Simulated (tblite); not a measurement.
## C3H12Si4: geometry relaxation

The run: geometry relaxation of C3H12Si4. Method and program: GFN2-xTB geometry optimisation, gas phase (tblite 0.8.0).

It belongs to a series of runs on one base structure; here: constitutional isomer.

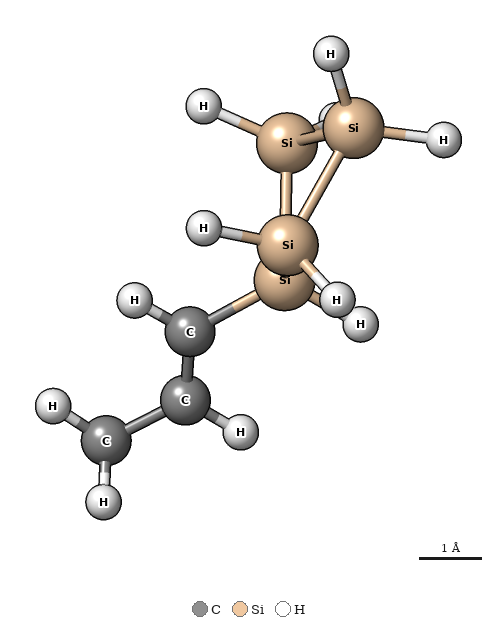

**Figure 1.** The starting structure (ball-and-stick view, seen at an oblique angle). Bond lengths as drawn: C–C 1.33 to 1.51 Å, C–H 1.09 to 1.10 Å, C–Si 1.83 Å, H–Si 1.48 to 1.50 Å and Si–Si 2.28 to 2.30 Å.

Input file
```
{"job": {"kind": "relax", "xc": "GFN2-xTB", "basis": "xTB"}, "charge": 0, "multiplicity": 1}
C      3.765500    -0.162500     0.002800
C      2.404900     0.253100     0.500100
C      1.263900    -0.109000    -0.071600
Si    -0.409600     0.371900     0.491900
Si    -1.869100    -1.395700     0.637200
Si    -3.469600     0.056300    -0.139500
Si    -1.755100     1.193400    -1.159000
H      4.355600     0.733500    -0.231000
H      3.696100    -0.781900    -0.895500
H      4.281800    -0.731500     0.777200
H      2.410300     0.866100     1.404800
H      1.269000    -0.726800    -0.967200
H     -0.404000     1.211800     1.736000
H     -1.550500    -2.470700    -0.354500
H     -2.111900    -1.899900     2.008600
H     -4.455100    -0.546000    -1.061400
H     -4.100700     0.843900     0.960800
H     -1.421100     0.628600    -2.495900
H     -1.910200     2.674900    -1.151300
```

The first line tells a small driver script what to run in tblite; the rest is the geometry in Å.

Command:
```bash
OMP_NUM_THREADS=1 python <driver script> task.json out
```

The program's output
```
step      E/eV     max force
  0    -525.98850    1.296
  1    -526.07112    0.600
  2    -526.12270    0.525
  3    -526.15398    0.584
  4    -526.24663    0.748
  5    -526.31526    0.910
  6    -526.35725    0.563
  7    -526.37743    0.298
  8    -526.38835    0.207
  9    -526.39473    0.160
 10    -526.39885    0.126
 11    -526.40148    0.116
 12    -526.40471    0.132
 13    -526.40888    0.176
 14    -526.41316    0.178
 15    -526.41640    0.142
 16    -526.41863    0.131
 17    -526.42036    0.092
 18    -526.42216    0.104
 19    -526.42443    0.138
 20    -526.42715    0.151
 21    -526.43004    0.131
 22    -526.43293    0.152
 23    -526.43610    0.157
 24    -526.43976    0.146
 25    -526.44345    0.142
 26    -526.44629    0.114
 27    -526.44813    0.093
 28    -526.44954    0.072
 29    -526.45113    0.082
 30    -526.45307    0.104
 31    -526.45514    0.106
 32    -526.45723    0.133
 33    -526.45963    0.150
 34    -526.46259    0.149
 35    -526.46566    0.122
 36    -526.46822    0.095
 37    -526.47026    0.119
 38    -526.47224    0.122
 39    -526.47460    0.116
 40    -526.47689    0.099
 41    -526.47860    0.091
 42    -526.48000    0.121
 43    -526.48147    0.112
 44    -526.48291    0.094
 45    -526.48401    0.066
 46    -526.48460    0.056
 47    -526.48496    0.055
 48    -526.48545    0.064
 49    -526.48654    0.071
 50    -526.48800    0.077
 51    -526.48896    0.083
 52    -526.48944    0.055
 53    -526.48968    0.044
 54    -526.48997    0.059
 55    -526.49035    0.064
 56    -526.49082    0.052
 57    -526.49138    0.054
 58    -526.49207    0.067
 59    -526.49297    0.094
 60    -526.49410    0.125
 61    -526.49534    0.134
 62    -526.49657    0.114
 63    -526.49794    0.094
 64    -526.49977    0.137
 65    -526.50205    0.139
 66    -526.50396    0.125
 67    -526.50505    0.073
 68    -526.50570    0.056
 69    -526.50618    0.073
 70    -526.50670    0.073
 71    -526.50728    0.052
 72    -526.50836    0.069
 73    -526.50905    0.082
 74    -526.51074    0.104
 75    -526.51209    0.104
 76    -526.51348    0.090
 77    -526.51491    0.108
 78    -526.51579    0.140
 79    -526.51799    0.089
 80    -526.51956    0.078
 81    -526.52120    0.078
 82    -526.52209    0.090
 83    -526.52383    0.081
 84    -526.52472    0.074
 85    -526.52536    0.062
 86    -526.52591    0.094
 87    -526.52645    0.062
 88    -526.52688    0.038
 89    -526.52724    0.063
 90    -526.52761    0.073
 91    -526.52812    0.061
 92    -526.52842    0.027
 93    -526.52853    0.017
 94    -526.52857    0.009
```

Trajectory as extended XYZ (Å, eV, eV/Å), 6 of the 95 frames kept, from step=0 to step=94
```
19
Properties=species:S:1:pos:R:3:forces:R:3 step=0 energy=-525.98850
C     3.7655   -0.1625    0.0028   -0.1900   0.2450   0.0240
C     2.4049    0.2531    0.5001    0.5310  -0.2560  -0.1310
C     1.2639   -0.1090   -0.0716    0.6870   0.0030  -0.0640
Si   -0.4096    0.3719    0.4919    0.1350   0.3970   0.8760
Si   -1.8691   -1.3957    0.6372   -0.1240  -0.8620   0.6250
Si   -3.4696    0.0563   -0.1395   -0.9290  -0.1430  -0.2310
Si   -1.7551    1.1934   -1.1590   -0.1910   1.1230  -0.6180
H     4.3556    0.7335   -0.2310   -0.0520  -0.2560   0.0910
H     3.6961   -0.7819   -0.8955   -0.0640   0.1370   0.1600
H     4.2818   -0.7315    0.7772    0.0480   0.0910  -0.0400
H     2.4103    0.8661    1.4048   -0.0640  -0.1830  -0.3390
H     1.2690   -0.7268   -0.9672    0.2450   0.0580   0.1100
H    -0.4040    1.2118    1.7360    0.1590  -0.2360  -0.3740
H    -1.5505   -2.4707   -0.3545   -0.1420   0.1810   0.5250
H    -2.1119   -1.8999    2.0086    0.1000  -0.2750  -0.3400
H    -4.4551   -0.5460   -1.0614   -0.1470   0.2220   0.2940
H    -4.1007    0.8439    0.9608   -0.0110  -0.3020  -0.4470
H    -1.4211    0.6286   -2.4959   -0.0980   0.3970   0.2570
H    -1.9102    2.6749   -1.1513    0.1090  -0.3410  -0.3780
19
Properties=species:S:1:pos:R:3:forces:R:3 step=19 energy=-526.42443
C     3.8280   -0.1634    0.0058   -0.0520   0.0350   0.0330
C     2.4744    0.2388    0.4969   -0.0010  -0.0220  -0.0160
C     1.3260   -0.1077   -0.0738    0.0200  -0.0140  -0.0170
Si   -0.3942    0.3660    0.5023    0.1110  -0.0450  -0.0680
Si   -1.9427   -1.4076    0.7410    0.0270   0.0510   0.0090
Si   -3.5650    0.0037   -0.2172    0.0580  -0.0010  -0.0310
Si   -1.8254    1.3029   -1.1338    0.0140  -0.0240   0.0520
H     4.4213    0.7249   -0.2202   -0.0090  -0.0560  -0.0040
H     3.7474   -0.7765   -0.8926    0.0470   0.0420   0.1040
H     4.3543   -0.7221    0.7832   -0.0170   0.0120  -0.0920
H     2.4730    0.8567    1.3896   -0.0260  -0.0470  -0.0760
H     1.3700   -0.7282   -0.9642    0.0270   0.0180   0.0240
H    -0.1849    1.1909    1.7073   -0.0190   0.0080   0.0120
H    -1.5932   -2.5429   -0.1319   -0.0310   0.0190   0.0040
H    -2.1588   -2.0738    2.0285   -0.0420   0.0260   0.0680
H    -4.6483   -0.5233   -1.0490   -0.0230  -0.0490  -0.0690
H    -4.2955    0.7539    0.8190   -0.0090  -0.0070  -0.0080
H    -1.4458    0.8639   -2.4899   -0.0350   0.0070   0.0310
H    -1.9505    2.7531   -1.3085   -0.0390   0.0460   0.0440
19
Properties=species:S:1:pos:R:3:forces:R:3 step=38 energy=-526.47224
C     3.8857   -0.1667    0.0011   -0.0500  -0.0030   0.0110
C     2.5013    0.1896    0.4338   -0.0190   0.0510   0.0110
C     1.3671   -0.1690   -0.1589   -0.0170  -0.0130  -0.0060
Si   -0.3579    0.3152    0.4296    0.1170  -0.0240  -0.0260
Si   -1.9783   -1.3695    0.8239   -0.0310   0.0820  -0.0240
Si   -3.5792   -0.0242   -0.2649    0.0460  -0.0440  -0.0110
Si   -1.8624    1.3693   -1.0714   -0.0020  -0.0650   0.0710
H     4.4615    0.7393   -0.1942   -0.0300  -0.0120  -0.0290
H     3.8816   -0.7848   -0.8935   -0.0120  -0.0060   0.0030
H     4.3932   -0.7009    0.8051    0.0090  -0.0420  -0.0290
H     2.4702    0.8066    1.3239   -0.0780   0.0120   0.0130
H     1.4351   -0.7890   -1.0483   -0.0190   0.0280   0.0270
H    -0.0974    1.1332    1.6297    0.0050   0.0320   0.0440
H    -1.7036   -2.6142    0.0937    0.0100  -0.0560   0.0070
H    -2.2585   -1.8461    2.1866    0.0300   0.0350  -0.0270
H    -4.4716   -0.6656   -1.2437    0.0150   0.0450   0.0610
H    -4.4970    0.6553    0.6650   -0.0110  -0.0390  -0.0630
H    -1.5429    1.1058   -2.4806    0.0130   0.0290  -0.0550
H    -2.0569    2.8249   -1.0445    0.0230  -0.0110   0.0210
19
Properties=species:S:1:pos:R:3:forces:R:3 step=56 energy=-526.49082
C     3.8666   -0.1769   -0.0132    0.0000  -0.0130  -0.0120
C     2.4853    0.1800    0.4198    0.0010   0.0250  -0.0280
C     1.3628   -0.1860   -0.1883   -0.0130  -0.0160   0.0260
Si   -0.3454    0.3024    0.4184    0.0200   0.0200  -0.0400
Si   -1.9718   -1.3539    0.8511    0.0030  -0.0090   0.0150
Si   -3.5534   -0.0744   -0.3277   -0.0350   0.0330  -0.0160
Si   -1.8531    1.3885   -1.0465    0.0080  -0.0070   0.0040
H     4.4424    0.7256   -0.2198    0.0020   0.0050   0.0080
H     3.8502   -0.7945   -0.9075    0.0010  -0.0240  -0.0250
H     4.3782   -0.7191    0.7819    0.0220  -0.0070   0.0040
H     2.4326    0.7986    1.3082   -0.0030  -0.0170  -0.0120
H     1.4390   -0.8055   -1.0762   -0.0190   0.0280   0.0260
H    -0.0519    1.1195    1.6122   -0.0120   0.0260   0.0440
H    -1.7227   -2.6835    0.2779    0.0200  -0.0200  -0.0060
H    -2.2373   -1.6598    2.2619   -0.0300  -0.0050   0.0160
H    -4.3636   -0.7461   -1.3541    0.0260   0.0020   0.0120
H    -4.5758    0.5606    0.5208    0.0240  -0.0230  -0.0240
H    -1.5493    1.3027   -2.4834    0.0120   0.0070   0.0150
H    -2.0426    2.8310   -0.8429   -0.0260  -0.0050  -0.0080
19
Properties=species:S:1:pos:R:3:forces:R:3 step=75 energy=-526.51209
C     3.8113   -0.2569   -0.1311   -0.0040   0.0160  -0.0040
C     2.4850    0.1686    0.4015   -0.0170   0.0220  -0.0110
C     1.3064   -0.1406   -0.1240   -0.0240   0.0000   0.0070
Si   -0.3521    0.4092    0.5622   -0.0140  -0.0340   0.0080
Si   -1.9487   -1.2967    0.9377   -0.0010  -0.0070   0.0080
Si   -3.4468   -0.1992   -0.5093   -0.1010  -0.0190   0.0180
Si   -1.8303    1.4467   -0.9611    0.0020   0.0100   0.0050
H     4.4115    0.6185   -0.3786    0.0380   0.0120   0.0300
H     3.7048   -0.8646   -1.0267   -0.0220  -0.0440   0.0200
H     4.3455   -0.8253    0.6305    0.0470  -0.0100  -0.0450
H     2.5308    0.7824    1.2928   -0.0200   0.0030   0.0030
H     1.2974   -0.7586   -1.0161   -0.0250   0.0150   0.0090
H    -0.0309    1.2148    1.7549    0.0370   0.0130   0.0130
H    -1.5563   -2.6765    0.6191   -0.0080   0.0030  -0.0290
H    -2.4334   -1.4200    2.3187    0.0050  -0.0120   0.0270
H    -4.0603   -0.9448   -1.6210    0.0710   0.0280   0.0380
H    -4.6268    0.3372    0.1952    0.0380  -0.0340  -0.0530
H    -1.3673    1.6078   -2.3440    0.0000  -0.0210  -0.0470
H    -2.2496    2.8074   -0.6082   -0.0020   0.0590   0.0030
19
Properties=species:S:1:pos:R:3:forces:R:3 step=94 energy=-526.52857
C     3.7280   -0.3197   -0.2293    0.0030   0.0020   0.0050
C     2.4604    0.1641    0.3925   -0.0020   0.0050  -0.0040
C     1.2387   -0.0928   -0.0566   -0.0070  -0.0040   0.0000
Si   -0.3653    0.5074    0.7104   -0.0040   0.0050   0.0040
Si   -1.9402   -1.2293    1.0394   -0.0020   0.0020  -0.0040
Si   -3.3361   -0.2617   -0.5904    0.0040  -0.0010   0.0050
Si   -1.8197    1.5178   -0.8620    0.0000  -0.0030  -0.0010
H     4.3549    0.5262   -0.5128    0.0010   0.0020  -0.0050
H     3.5268   -0.9211   -1.1135   -0.0020   0.0040   0.0050
H     4.2925   -0.9200    0.4847    0.0020  -0.0060   0.0020
H     2.5876    0.7727    1.2797   -0.0020  -0.0020   0.0000
H     1.1461   -0.7055   -0.9474    0.0020  -0.0030  -0.0070
H     0.0364    1.3016    1.8874    0.0000  -0.0030  -0.0090
H    -1.4868   -2.6046    0.7881    0.0040   0.0000   0.0000
H    -2.5190   -1.3234    2.3866   -0.0010  -0.0040   0.0080
H    -3.5867   -1.0798   -1.7851    0.0010   0.0000  -0.0030
H    -4.6938    0.0962   -0.1589   -0.0050   0.0020   0.0020
H    -1.2993    1.7349   -2.2194    0.0080   0.0000   0.0020
H    -2.3344    2.8460   -0.5009   -0.0010   0.0050   0.0010
```

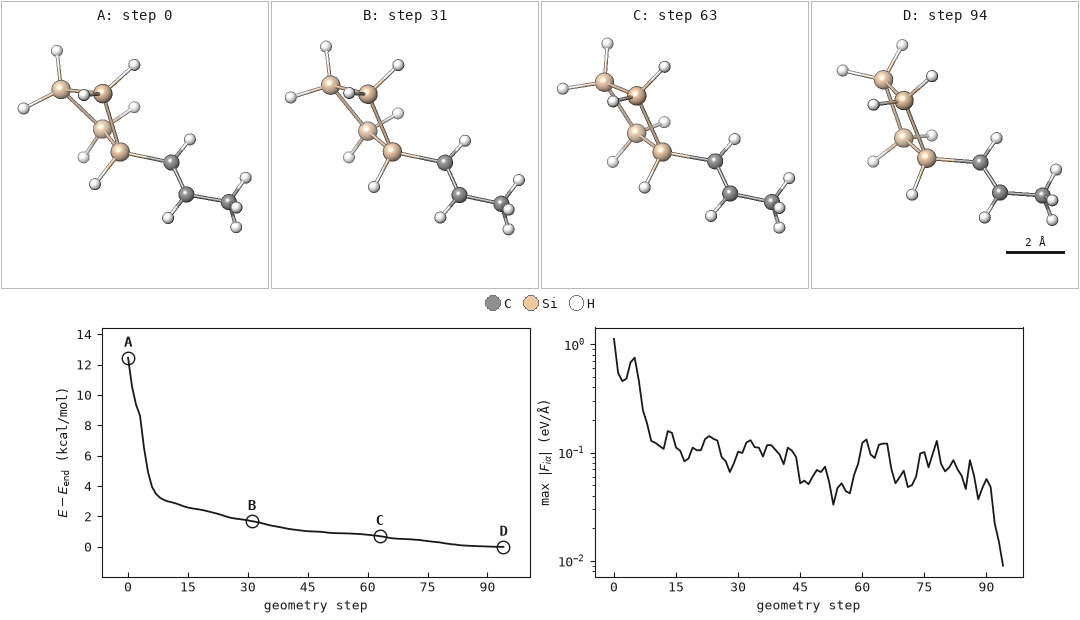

**Figure 2.** Frames of the relaxation (ball-and-stick view, seen at an oblique angle) above the curves, on which the letters mark them (steps are counted from 0).

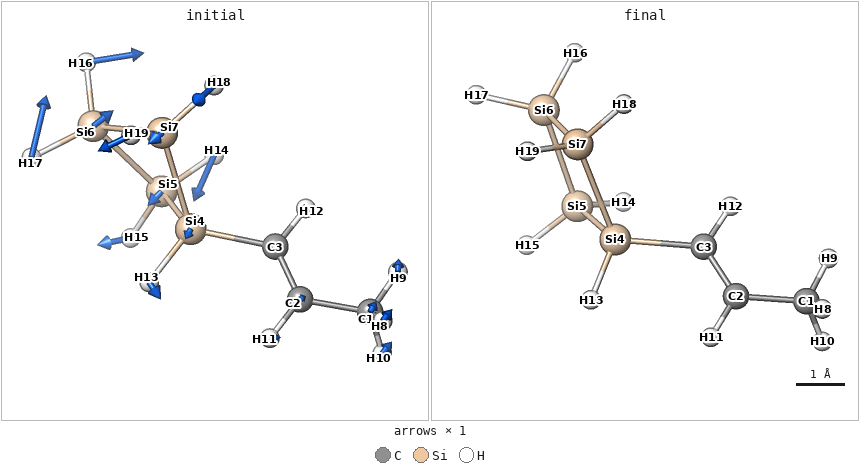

**Figure 3.** Before (left) and after (right) the relaxation, at one scale (ball-and-stick view, seen at an oblique angle). The blue arrows give the displacements, at true length. The energy falls by 12.5 kcal/mol in 94 geometry steps. The largest force component goes from 1.1 to 0.009 eV/Å. The largest move after the best rigid fit is that of H17, 1.48 Å. By element the largest moves are H 1.48 Å, Si 0.57 Å, C 0.28 Å. Distances before and after: Si4–Si7 2.283 → 2.368 Å, Si4–Si5 2.297 → 2.367 Å, Si5–Si6 2.296 → 2.354 Å, C3–Si4 1.830 → 1.877 Å. Among the angles that change: H18–Si7–H19 113.9° → 102.6°, H16–Si6–H17 113.1° → 102.5°, C3–Si4–H13 113.5° → 105.4°. (Atoms are counted from 1 in the order of the input.)

Results in brief

```tsv
quantity	value
outcome	converged
total energy	−526.5286 eV
hardware	1 CPU thread, shared host
wall time	1.1 s
peak memory	0.17 GiB
```

Hardware used: one thread of Arm Neoverse V1. The machine was shared with other jobs.
